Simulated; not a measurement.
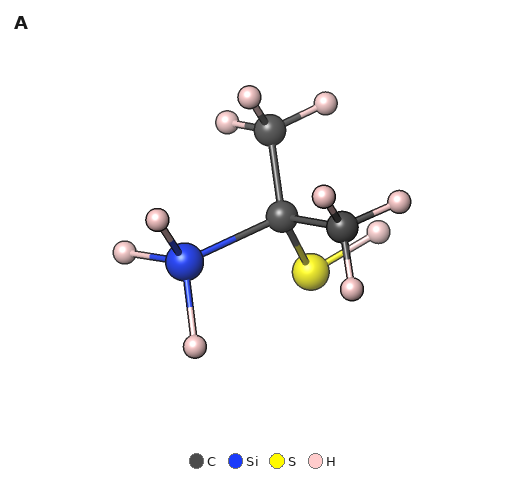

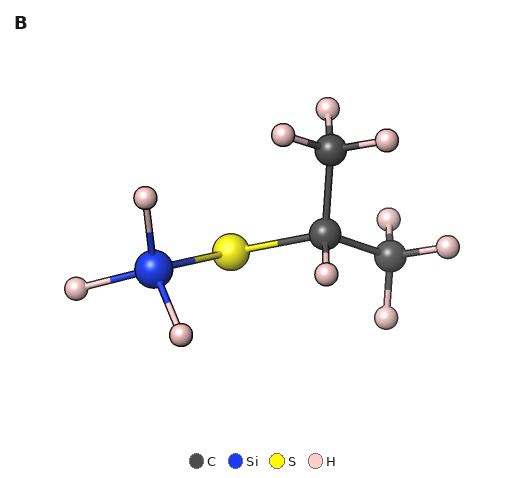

2 stationary structures of one formula. Geometries: PBE-D4/def2-SVP. Electronic energies: PBE-D4/def2-SVP, without zero-point energy. No frequency run is at hand to confirm each as a minimum. Each is one conformer, not always the lowest.

> Are they conformers, stereoisomers or constitutional isomers?

They are constitutional isomers of C3H10SSi: A `CC(C)([SiH3])S`, B `CC(C)S[SiH3]`.

> Rank them by energy, lowest first.

B is lowest; A lies 15.8 kcal/mol above it.

Run times: of two timed runs behind this (inputs of 15 atoms), the shorter took 15 s of wall time and the longer 24 s, on 2 threads of AMD EPYC 7R13. The hosts were shared with other jobs. The program was a development build.
